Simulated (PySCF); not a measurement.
# H2O: NMR shifts at several levels of theory, part 2 of 2

PySCF 2.14.0. Atoms count from 0.

### 8 NMR shieldings: BP86/cc-pVTZ

The job: settings as JSON, then the geometry in Å.

```
{"job": {"kind": "nmr", "xc": "BP86", "basis": "cc-pVTZ", "pop": false}, "charge": 0, "multiplicity": 1}
O      0.004291     0.378521    -0.002555
H     -0.768585    -0.189524    -0.011120
H      0.775774    -0.191535     0.001121
```

Method: GIAO BP86/cc-pVTZ NMR shielding, non-relativistic, gas phase.

Output:

```text
coarse grid: 2328 points
cycle   1  E = -76.3564651563  dE =  6.496e-02  |g| = 7.978e-01  |ddm| = 3.268e+00
cycle   2  E = -76.0718008716  dE =  2.847e-01  |g| = 1.473e+00  |ddm| = 2.303e+00
cycle   3  E = -76.4660152004  dE = -3.942e-01  |g| = 3.879e-02  |ddm| = 1.520e+00
cycle   4  E = -76.4663335810  dE = -3.184e-04  |g| = 8.466e-03  |ddm| = 5.191e-02
cycle   5  E = -76.4663438411  dE = -1.026e-05  |g| = 1.835e-03  |ddm| = 7.844e-03
cycle   6  E = -76.4663444668  dE = -6.257e-07  |g| = 6.079e-05  |ddm| = 2.027e-03
final grid: 21952 points
cycle   7  E = -76.4592653368  dE = -2.981e-05  |g| = 1.848e-03  |ddm| = 3.364e-02
cycle   8  E = -76.4592648610  dE =  4.758e-07  |g| = 2.453e-03  |ddm| = 4.265e-03
cycle   9  E = -76.4592658283  dE = -9.673e-07  |g| = 5.390e-04  |ddm| = 3.049e-03
cycle  10  E = -76.4592658706  dE = -4.233e-08  |g| = 3.379e-05  |ddm| = 5.647e-04
cycle  11  E = -76.4592658708  dE = -2.073e-10  |g| = 6.882e-06  |ddm| = 4.882e-05
converged SCF energy = -76.4592658708

GIAO shielding tensors (ppm)
atom      isotropic    diamagn.    paramagn.     s11        s22        s33       span
  0 O      334.099     383.075     -48.976    307.418    336.952    357.926     50.508
  1 H       31.434      30.958       0.476     24.369     25.807     44.126     19.757
  2 H       31.433      30.954       0.479     24.368     25.806     44.124     19.756
```

Wall time 0.6 s (1 thread, shared host).

In short: δ O0 0.0, H1 0.31 ppm (means over like atoms).

### 9 NMR shieldings: OPBE/cc-pVTZ

The job: settings as JSON, then the geometry in Å.

```
{"job": {"kind": "nmr", "xc": "OPBE", "basis": "cc-pVTZ", "pop": false}, "charge": 0, "multiplicity": 1}
O      0.004291     0.378521    -0.002555
H     -0.768585    -0.189524    -0.011120
H      0.775774    -0.191535     0.001121
```

With the program's defaults for keys left out, this is: GIAO OPBE/cc-pVTZ NMR shielding, non-relativistic, gas phase.

Output:

```text
coarse grid: 2328 points
cycle   1  E = -76.3264490379  dE =  4.539e-02  |g| = 7.402e-01  |ddm| = 3.119e+00
cycle   2  E = -76.1143951954  dE =  2.121e-01  |g| = 1.293e+00  |ddm| = 2.180e+00
cycle   3  E = -76.4245856067  dE = -3.102e-01  |g| = 2.762e-02  |ddm| = 1.381e+00
cycle   4  E = -76.4247233180  dE = -1.377e-04  |g| = 6.324e-03  |ddm| = 3.413e-02
cycle   5  E = -76.4247288724  dE = -5.554e-06  |g| = 1.365e-03  |ddm| = 8.225e-03
final grid: 21952 points
cycle   6  E = -76.4211879834  dE = -2.726e-05  |g| = 1.180e-02  |ddm| = 4.697e-02
cycle   7  E = -76.4211485618  dE =  3.942e-05  |g| = 1.914e-02  |ddm| = 3.251e-02
cycle   8  E = -76.4212084460  dE = -5.988e-05  |g| = 7.193e-04  |ddm| = 2.118e-02
cycle   9  E = -76.4212085394  dE = -9.331e-08  |g| = 3.782e-05  |ddm| = 8.441e-04
cycle  10  E = -76.4212085396  dE = -2.220e-10  |g| = 6.551e-06  |ddm| = 4.262e-05
converged SCF energy = -76.4212085396

GIAO shielding tensors (ppm)
atom      isotropic    diamagn.    paramagn.     s11        s22        s33       span
  0 O      336.981     384.321     -47.340    310.568    341.091    359.283     48.715
  1 H       31.383      31.021       0.363     24.224     25.648     44.278     20.054
  2 H       31.382      31.015       0.367     24.223     25.648     44.276     20.052
```

Run time: 0.5 s. Hardware: 1 thread, shared host.

In short: δ O0 0.0, H1 0.31 ppm (means over like atoms).

### 10 NMR shieldings: KT2/cc-pVTZ

The job: settings as JSON, then the geometry in Å.

```
{"job": {"kind": "nmr", "xc": "KT2", "basis": "cc-pVTZ", "pop": false}, "charge": 0, "multiplicity": 1}
O      0.004291     0.378521    -0.002555
H     -0.768585    -0.189524    -0.011120
H      0.775774    -0.191535     0.001121
```

With the program's defaults for keys left out, this is: GIAO KT2/cc-pVTZ NMR shielding, non-relativistic, gas phase.

Output:

```text
coarse grid: 2328 points
cycle   1  E = -77.3788643805  dE =  6.964e-02  |g| = 8.258e-01  |ddm| = 3.312e+00
cycle   2  E = -77.0979617573  dE =  2.809e-01  |g| = 1.450e+00  |ddm| = 2.376e+00
cycle   3  E = -77.4985022473  dE = -4.005e-01  |g| = 3.765e-02  |ddm| = 1.536e+00
cycle   4  E = -77.4988416279  dE = -3.394e-04  |g| = 8.386e-03  |ddm| = 5.004e-02
cycle   5  E = -77.4988517643  dE = -1.014e-05  |g| = 1.849e-03  |ddm| = 8.634e-03
cycle   6  E = -77.4988524018  dE = -6.375e-07  |g| = 1.500e-04  |ddm| = 2.143e-03
final grid: 21952 points
cycle   7  E = -77.4990914109  dE = -5.282e-05  |g| = 5.135e-03  |ddm| = 3.143e-02
cycle   8  E = -77.4990853948  dE =  6.016e-06  |g| = 7.510e-03  |ddm| = 1.338e-02
cycle   9  E = -77.4990944956  dE = -9.101e-06  |g| = 8.411e-04  |ddm| = 8.885e-03
cycle  10  E = -77.4990946260  dE = -1.304e-07  |g| = 3.053e-05  |ddm| = 9.276e-04
cycle  11  E = -77.4990946262  dE = -2.035e-10  |g| = 6.996e-06  |ddm| = 4.649e-05
converged SCF energy = -77.4990946262

GIAO shielding tensors (ppm)
atom      isotropic    diamagn.    paramagn.     s11        s22        s33       span
  0 O      334.675     387.530     -52.855    308.974    339.107    355.945     46.971
  1 H       31.466      30.784       0.681     24.436     25.935     44.027     19.591
  2 H       31.465      30.780       0.685     24.435     25.935     44.025     19.590
```

It took 0.6 s on 1 thread, shared host.

Key values: δ O0 0.0, H1 0.25 ppm (means over like atoms).

### 11 NMR shieldings: KT3/cc-pVTZ

The job: settings as JSON, then the geometry in Å.

```
{"job": {"kind": "nmr", "xc": "KT3", "basis": "cc-pVTZ", "pop": false}, "charge": 0, "multiplicity": 1}
O      0.004291     0.378521    -0.002555
H     -0.768585    -0.189524    -0.011120
H      0.775774    -0.191535     0.001121
```

Level: GIAO KT3/cc-pVTZ NMR shielding, non-relativistic, gas phase.

Output:

```text
coarse grid: 2328 points
cycle   1  E = -77.3094992130  dE =  6.679e-02  |g| = 8.217e-01  |ddm| = 3.300e+00
cycle   2  E = -77.0301108613  dE =  2.794e-01  |g| = 1.438e+00  |ddm| = 2.420e+00
cycle   3  E = -77.4289553329  dE = -3.988e-01  |g| = 3.570e-02  |ddm| = 1.560e+00
cycle   4  E = -77.4292401540  dE = -2.848e-04  |g| = 6.760e-03  |ddm| = 4.720e-02
cycle   5  E = -77.4292469676  dE = -6.814e-06  |g| = 1.416e-03  |ddm| = 8.076e-03
final grid: 21952 points
cycle   6  E = -77.4292076315  dE = -4.240e-05  |g| = 1.064e-02  |ddm| = 3.708e-02
cycle   7  E = -77.4291752439  dE =  3.239e-05  |g| = 1.707e-02  |ddm| = 2.975e-02
cycle   8  E = -77.4292238352  dE = -4.859e-05  |g| = 8.450e-04  |ddm| = 1.939e-02
cycle   9  E = -77.4292239675  dE = -1.323e-07  |g| = 2.890e-05  |ddm| = 9.399e-04
cycle  10  E = -77.4292239676  dE = -1.143e-10  |g| = 6.870e-06  |ddm| = 2.986e-05
converged SCF energy = -77.4292239676

GIAO shielding tensors (ppm)
atom      isotropic    diamagn.    paramagn.     s11        s22        s33       span
  0 O      334.609     388.366     -53.758    308.359    340.458    355.009     46.650
  1 H       31.536      30.928       0.608     24.509     26.024     44.076     19.567
  2 H       31.535      30.923       0.612     24.508     26.023     44.074     19.566
```

Wall time 0.6 s (1 thread, shared host).

Key values: δ O0 0.0, H1 0.34 ppm (means over like atoms).

### 12 Nuclear shieldings: B97-D/cc-pVTZ

The job: settings as JSON, then the geometry in Å.

```
{"job": {"kind": "nmr", "xc": "B97-D", "basis": "cc-pVTZ", "pop": false}, "charge": 0, "multiplicity": 1}
O      0.004291     0.378521    -0.002555
H     -0.768585    -0.189524    -0.011120
H      0.775774    -0.191535     0.001121
```

Level: GIAO B97-D/cc-pVTZ NMR shielding, non-relativistic, gas phase.

Output:

```text
coarse grid: 2328 points
cycle   1  E = -76.3069842149  dE =  6.529e-02  |g| = 8.067e-01  |ddm| = 3.292e+00
cycle   2  E = -76.0347011228  dE =  2.723e-01  |g| = 1.446e+00  |ddm| = 2.362e+00
cycle   3  E = -76.4207217873  dE = -3.860e-01  |g| = 3.556e-02  |ddm| = 1.532e+00
cycle   4  E = -76.4209961922  dE = -2.744e-04  |g| = 8.472e-03  |ddm| = 5.027e-02
cycle   5  E = -76.4210059329  dE = -9.741e-06  |g| = 2.030e-03  |ddm| = 1.075e-02
final grid: 21952 points
cycle   6  E = -76.4183326095  dE = -2.880e-05  |g| = 1.409e-03  |ddm| = 2.753e-02
cycle   7  E = -76.4183327843  dE = -1.748e-07  |g| = 5.504e-04  |ddm| = 2.030e-03
cycle   8  E = -76.4183328154  dE = -3.117e-08  |g| = 2.991e-04  |ddm| = 7.487e-04
cycle   9  E = -76.4183328282  dE = -1.273e-08  |g| = 8.791e-05  |ddm| = 4.043e-04
cycle  10  E = -76.4183328295  dE = -1.301e-09  |g| = 6.742e-06  |ddm| = 9.980e-05
cycle  11  E = -76.4183328295  dE = -1.000e-11  |g| = 3.041e-07  |ddm| = 1.060e-05
converged SCF energy = -76.4183328295

GIAO shielding tensors (ppm)
atom      isotropic    diamagn.    paramagn.     s11        s22        s33       span
  0 O      333.003     383.075     -50.072    306.149    335.944    356.915     50.765
  1 H       31.445      30.885       0.561     24.391     25.867     44.079     19.688
  2 H       31.444      30.880       0.564     24.390     25.866     44.077     19.686
```

Wall time 0.6 s (1 thread, shared host).

In short: δ O0 0.0, H1 0.46 ppm (means over like atoms).

### 13 Nuclear shieldings: B3LYP/cc-pVTZ

The job: settings as JSON, then the geometry in Å.

```
{"job": {"kind": "nmr", "xc": "B3LYP", "basis": "cc-pVTZ", "pop": false}, "charge": 0, "multiplicity": 1}
O      0.004291     0.378521    -0.002555
H     -0.768585    -0.189524    -0.011120
H      0.775774    -0.191535     0.001121
```

With the program's defaults for keys left out, this is: GIAO B3LYP/cc-pVTZ NMR shielding, non-relativistic, gas phase.

Output:

```text
coarse grid: 2328 points
cycle   1  E = -76.3752549196  dE =  1.964e-02  |g| = 7.278e-01  |ddm| = 3.182e+00
cycle   2  E = -76.2520742112  dE =  1.232e-01  |g| = 1.115e+00  |ddm| = 1.870e+00
cycle   3  E = -76.4663913280  dE = -2.143e-01  |g| = 2.585e-02  |ddm| = 1.139e+00
cycle   4  E = -76.4665079176  dE = -1.166e-04  |g| = 5.788e-03  |ddm| = 3.466e-02
cycle   5  E = -76.4665127616  dE = -4.844e-06  |g| = 7.488e-04  |ddm| = 5.393e-03
final grid: 21952 points
cycle   6  E = -76.4596941991  dE = -2.170e-05  |g| = 2.031e-03  |ddm| = 2.655e-02
cycle   7  E = -76.4596937121  dE =  4.869e-07  |g| = 2.633e-03  |ddm| = 4.806e-03
cycle   8  E = -76.4596947887  dE = -1.077e-06  |g| = 2.449e-04  |ddm| = 2.988e-03
cycle   9  E = -76.4596947979  dE = -9.219e-09  |g| = 2.898e-05  |ddm| = 2.625e-04
cycle  10  E = -76.4596947980  dE = -1.394e-10  |g| = 2.240e-06  |ddm| = 3.054e-05
converged SCF energy = -76.4596947980

GIAO shielding tensors (ppm)
atom      isotropic    diamagn.    paramagn.     s11        s22        s33       span
  0 O      334.829     383.536     -48.706    308.886    336.920    358.682     49.796
  1 H       31.214      30.782       0.432     24.079     25.453     44.111     20.032
  2 H       31.213      30.777       0.436     24.078     25.452     44.109     20.031
```

It took 0.5 s on 1 thread, shared host.

Key values: δ O0 0.0, H1 0.69 ppm (means over like atoms).

### 14 Comparing the runs: NMR shifts

Isotropic shieldings (ppm), means over like atoms, with basis size and wall time:

```csv
run,H1,O0,functions,time
X3LYP/cc-pVDZ,31.63,345.2,24,0.2 s
PW91/cc-pVDZ,31.84,343.6,24,0.3 s
HF/cc-pVTZ,30.57,334.4,58,0.1 s
LDA/cc-pVTZ,30.91,341.4,58,0.4 s
PBE/cc-pVTZ,31.39,336.3,58,0.5 s
BLYP/cc-pVTZ,31.50,334.5,58,0.6 s
BP86/cc-pVTZ,31.43,334.1,58,0.6 s
OPBE/cc-pVTZ,31.38,337.0,58,0.5 s
KT2/cc-pVTZ,31.47,334.7,58,0.6 s
KT3/cc-pVTZ,31.54,334.6,58,0.6 s
B97-D/cc-pVTZ,31.44,333.0,58,0.6 s
B3LYP/cc-pVTZ,31.21,334.8,58,0.5 s
```

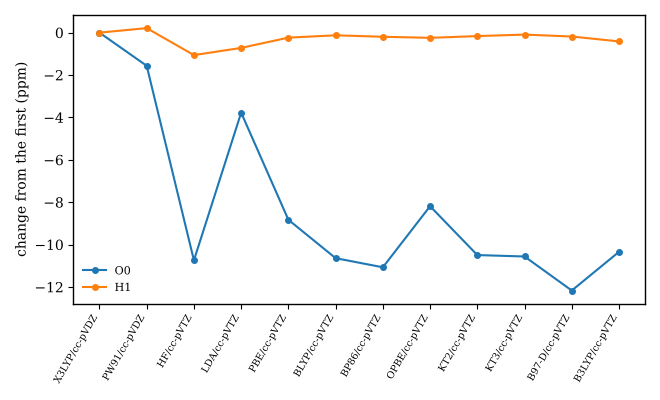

How the tabulated atoms move from run to run.

### 15 Outcome

This closing draws on all 2 parts.

| quantity | value |
| --- | --- |
| ¹H shifts against TMS (X3LYP/cc-pVDZ, means over atoms taken as alike) | 0.19 ppm |
| shieldings of O (X3LYP/cc-pVDZ) | O0 345.2 ppm |
| range of the shielding of O0 | 333.0 to 345.2 ppm |

In words: Single values in the summary come from the first run of each kind that ended normally (X3LYP/cc-pVDZ), which need not be the best level. At X3LYP/cc-pVDZ: The largest span, 36 ppm, is at O0, where the paramagnetic term is -35 ppm. Across the 12 runs the shielding of O0 moves most, between 333.0 (B97-D/cc-pVTZ) and 345.2 ppm (X3LYP/cc-pVDZ).
